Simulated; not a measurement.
Frequency calculation of CH4O2

System: CH4O2.
Method: PBE/def2-SVP, RKS.

The geometry was optimised with PBE/def2-SVP. Figures and captions count atoms from 1; the log counts them from 0 in places.

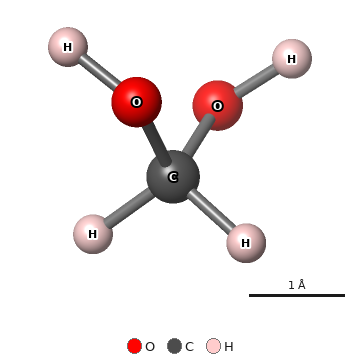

Fig. 1: The input geometry (ball-and-stick view, seen at a tilt).

Results in brief

```json
{"quantity": "outcome", "value": "converged"}
{"quantity": "total energy", "value": "−190.588523 hartree"}
{"quantity": "basis functions", "value": "62"}
{"quantity": "largest force", "value": "0.002 eV/Å"}
{"quantity": "zero-point energy", "value": "0.055563 hartree"}
{"quantity": "dipole moment", "value": "0.41 D"}
{"quantity": "wavenumbers, lowest and highest", "value": "379 and 3676 cm⁻¹"}
{"quantity": "hardware", "value": "1 thread of Arm Neoverse V2, 112 GiB of memory available, shared host"}
{"quantity": "wall time", "value": "15 s"}
{"quantity": "peak memory", "value": "0.089 GiB"}
```

The input
```yaml
crystal:
  periodic: [false, false, false]
  atoms:
    - symbol: O
      position_ang: [-1.045680, 0.559046, 0.328615]
    - symbol: C
      position_ang: [-0.086434, -0.393187, -0.055070]
    - symbol: O
      position_ang: [1.200152, 0.143599, -0.230209]
    - symbol: H
      position_ang: [-1.081709, 1.221995, -0.388068]
    - symbol: H
      position_ang: [-0.329044, -0.878428, -1.030438]
    - symbol: H
      position_ang: [-0.121796, -1.172398, 0.743204]
    - symbol: H
      position_ang: [1.464530, 0.519382, 0.631955]
basis:
  gaussian:
    orbitals: def2-SVP
hamiltonian:
  xc: pbe
phonons:
  temperatures: {t_min: 298.15, t_max: 298.15, t_step: 1}
```

Run as:
```bash
dft run input.yaml --threads 1 --pin off --max-ram 2610MiB --events-out events.jsonl --progress --plain --runs-dir runs
```

What the program printed
```
Functional definition: PBE
  name "PBE"
  parameter kappa = 0.804
  parameter beta = 0.06672455060314922
  exchange = pbe_x(kappa = kappa, mu = beta*pi^2/3)
  correlation = pbe_c(beta = beta)
676 factors; their error is unknown
mean field evaluation 1: about -5180.2497 eV, gradient 5.7e1 eV
mean field evaluation 2: about -5170.2946 eV, gradient 9.3e1 eV
mean field evaluation 4: about -5186.1713 eV, gradient 3.9e0 eV
mean field evaluation 8: about -5186.1779 eV, gradient 2.7e-2 eV
mean field evaluation 16: about -5186.1779 eV, gradient 6.5e-6 eV
mean field -5186.17788426 eV, -190.5885219290 hartree, gradient 6.5e-6 eV, S^2 0.000000; 0 other end points of the search recorded, 0 dependent functions left out
the calculation of the forces begins
reference -5186.17790856 eV, -190.5885228218 hartree; 13, 13 occupied and 49, 49 virtual orbitals, 676 factors
these checks for a lower state are left out or cut short: stability, starts, cluster_reference, orbital_swaps, neighbouring_geometries, increment
676 factors; their error is unknown
mean field -5186.17782213 eV, -190.5885196456 hartree, gradient 6.4e-7 eV, S^2 0.000000; 0 other end points of the search recorded, 0 dependent functions left out
[... from here on the field's lines of each further geometry are left out, up to the last ...]
the calculation of the forces begins
reference -5186.17782967 eV, -190.5885199227 hartree; 13, 13 occupied and 49, 49 virtual orbitals, 676 factors
these checks for a lower state are left out or cut short: stability, starts, cluster_reference, orbital_swaps, neighbouring_geometries, increment
676 factors; their error is unknown
mean field -5186.17781225 eV, -190.5885192827 hartree, gradient 1.2e-6 eV, S^2 0.000000; 0 other end points of the search recorded, 0 dependent functions left out
the calculation of the forces begins
reference -5186.17783655 eV, -190.5885201757 hartree; 13, 13 occupied and 49, 49 virtual orbitals, 676 factors
Total energy: -5186.17790856 eV, -190.5885228218 hartree
Atom 0 at    -1.045680     0.559046     0.328615 Å, force    -0.000223    -0.000418    -0.000289 eV/Å
Atom 1 at    -0.086434    -0.393187    -0.055070 Å, force    -0.000311    -0.001415    -0.000198 eV/Å
Atom 2 at     1.200152     0.143599    -0.230209 Å, force     0.000014    -0.000532     0.000156 eV/Å
Atom 3 at    -1.081709     1.221995    -0.388068 Å, force    -0.000226     0.000742    -0.000479 eV/Å
Atom 4 at    -0.329044    -0.878428    -1.030438 Å, force    -0.000945     0.001021    -0.001258 eV/Å
Atom 5 at    -0.121796    -1.172398     0.743204 Å, force     0.001208     0.000172     0.001425 eV/Å
Atom 6 at     1.464530     0.519382     0.631955 Å, force     0.000483     0.000429     0.000642 eV/Å
Dipole moment:     0.017937     0.081593     0.011428 e Å
Vibrations: 379.18 414.60 571.44 987.29 1027.28 1070.05 1171.33 1324.67 1350.07 1397.92 1453.14 2921.03 2969.65 3675.57 3675.99 cm⁻¹, zero-point energy 1.511938 eV
```

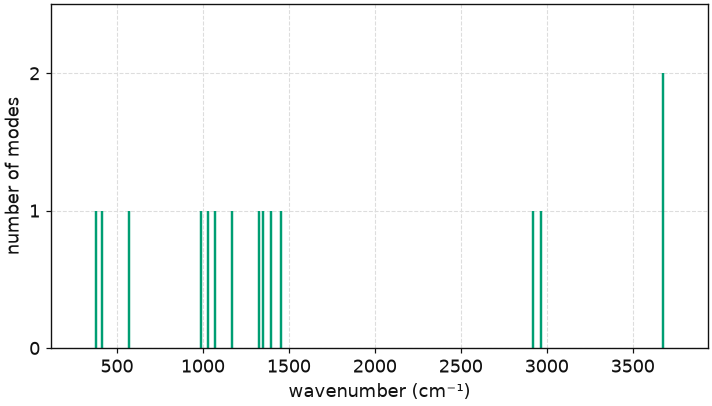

Fig. 2: Harmonic vibrational wavenumbers from the force constants; neighbouring modes closer than 15 cm⁻¹ are counted in one stick. 15 modes from 379 to 3676 cm⁻¹, none imaginary.

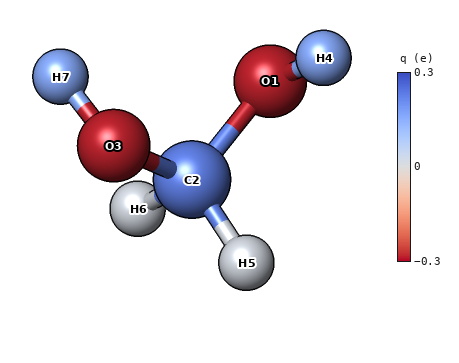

Fig. 3: Mulliken charges, as the colour of each atom (ball-and-stick view, seen at an oblique angle; atoms are numbered from 1 in the order of the input). By element: O −0.28, C +0.22 and H +0.01 to +0.16 e.
